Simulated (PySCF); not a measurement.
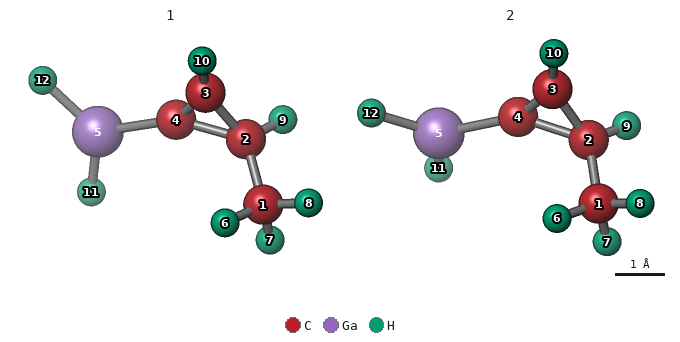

Two geometries of C$_{4}$H$_{7}$Ga, drawn at one scale. One is the start of a relaxation, the other its converged end. The picture is a ball-and-stick view, seen at a tilt.

All numbers below come from PBE0-D3(BJ)/def2-SVP geometry optimisation, gas phase in PySCF 2.14.0, density-fitted response routines. 

Q: Which one is relaxed?

A: Structure 1 is the relaxed one. The start comes from GFN2-xTB. Its atoms were then displaced at random by about 0.01 Å. The energy falls by 3.43 kcal/mol in 19 geometry steps. The atom that moves furthest after the best rigid fit is H12 (0.87 Å). By element the largest moves are H 0.87 Å, C 0.18 Å, Ga 0.04 Å. Near-neighbour distances that change, for instance: C2–C4 1.569 → 1.528 Å, C3–C4 1.352 → 1.313 Å, C2–H9 1.068 → 1.103 Å, C1–C2 1.482 → 1.511 Å. Among the angles between lasting bonds that change: C3–C4–Ga5 152.6° → 148.5°, H11–Ga5–H12 118.4° → 122.2°, C1–C2–C4 118.8° → 122.0°. Among other motions, torsion angles change about C4–Ga5 by about 35°.

Timing: the PBE0-D3(BJ)/def2-SVP geometry optimisation behind this (12 atoms in its input) took 2 min of wall time on one thread of Arm Neoverse V2, with a peak memory of 0.53 GiB. The host was shared, so the time is rough.
